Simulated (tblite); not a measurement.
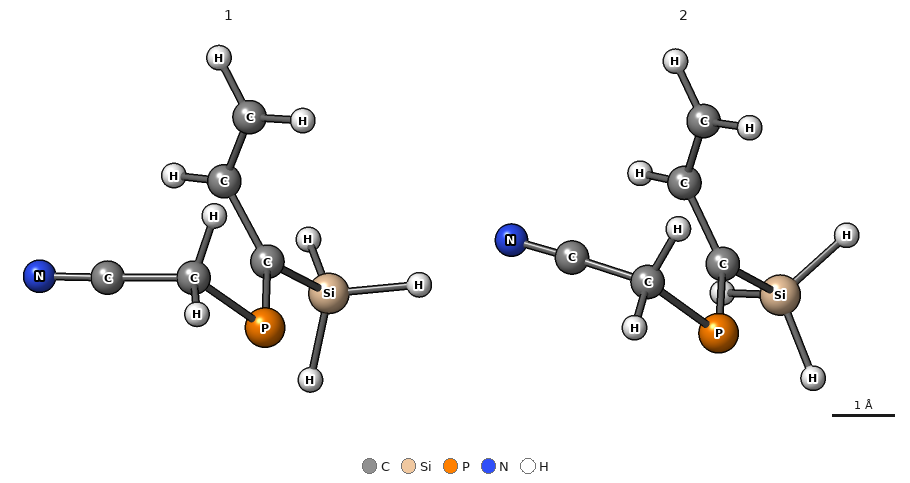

Two geometries of C$_{5}$H$_{8}$NPSi, drawn at one scale. One is the start of a relaxation, the other its converged end. The picture is a ball-and-stick view, seen from a free direction.

These are results of GFN2-xTB geometry optimisation, gas phase (tblite), not measurements. 

Which geometry has the lower energy?

Structure 2 is the relaxed one. After 136 geometry steps the energy has fallen by 4.69 kcal/mol. The largest move after the best rigid fit is that of an H atom, 1.09 Å. Largest moves by element: H 1.09 Å, N 0.72 Å, C 0.39 Å, P 0.12 Å, Si 0.07 Å. Among the contacts that change: C–C 1.474 → 1.429 Å, C–P 1.869 → 1.906 Å, H–Si 1.493 → 1.465 Å, C–C 1.480 → 1.453 Å. Bond angles that change, for instance: C–C–C 120.2° → 124.9°, C–Si–H 111.5° → 107.9°, H–C–H 105.7° → 109.1°. Among other motions, groups turn about C–Si by about 45°. The run took 1.4 s on 1 thread of Intel(R) Xeon(R) 6975P-C, with other jobs on the host.
